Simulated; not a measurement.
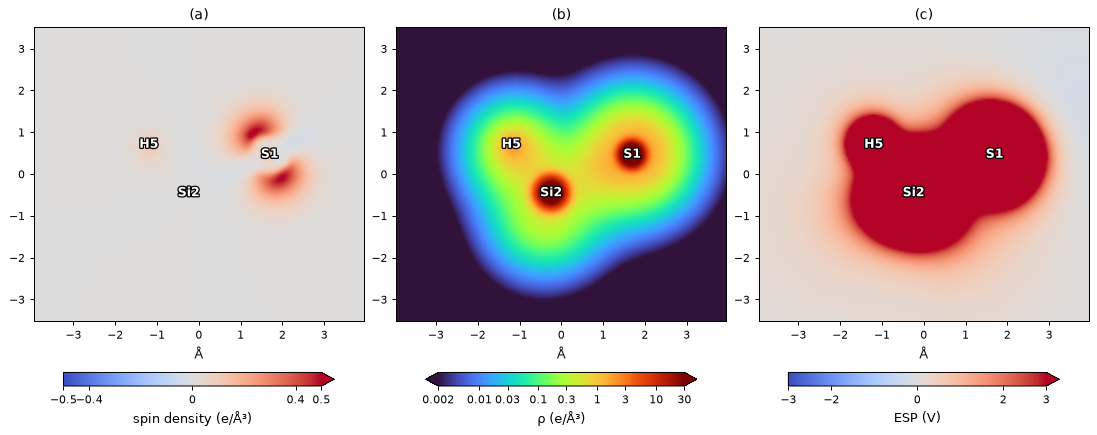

*H₃SSi (SMILES [SiH3][S]) (doublet). (a) spin density; (b) electron density; (c) molecular electrostatic potential on the plane of atoms S1, Si2 and H5.*

Geometry: B3LYP/6-31G*.

The calculation used isolated molecule in a Gaussian basis; Kohn-Sham density functional theory, functional PBE0.

Input file:

```
crystal:
  periodic: [false, false, false]
  atoms:
    - {symbol: S, position_ang: [-1.651484, 1.578854, -0.730041]}
    - {symbol: Si, position_ang: [-0.895502, -0.302503, -1.432803]}
    - {symbol: H, position_ang: [-1.812404, -1.429225, -1.119716]}
    - {symbol: H, position_ang: [-0.619643, -0.287390, -2.892928]}
    - {symbol: H, position_ang: [0.382636, -0.481556, -0.688292]}
basis:
  gaussian: {orbitals: def2-TZVPD}
output: {forces: true, orbitals: {seedname: orbitals}}
hamiltonian: {xc: {name: PBE0}}
magnetization: {spin_polarized: true, initial_magnetization: 1}
```

Launched as:

```sh
dft run input.yaml --threads 1 --pin off --max-ram 2610MiB --events-out events.jsonl --progress --plain --runs-dir runs
```

**Interpret the plot.**

The plane passes through S, Si and H nuclei.
Si–S (2.15 Å): the density is about 0.82 e/Å³ at the midpoint.
Si–H (1.49 Å): the density is about 0.8 e/Å³ at the midpoint.
The unpaired spin (1 electron) lies mostly on S1 (about 0.9), in electrons by Hirshfeld's partition.
The potential has no marked negative region in this plane.

Run time: the run behind this (5 atoms in its input) took 8.4 s of wall time on one thread of Intel Xeon 6975P-C (Granite Rapids). The host was shared, and the program was a development build.
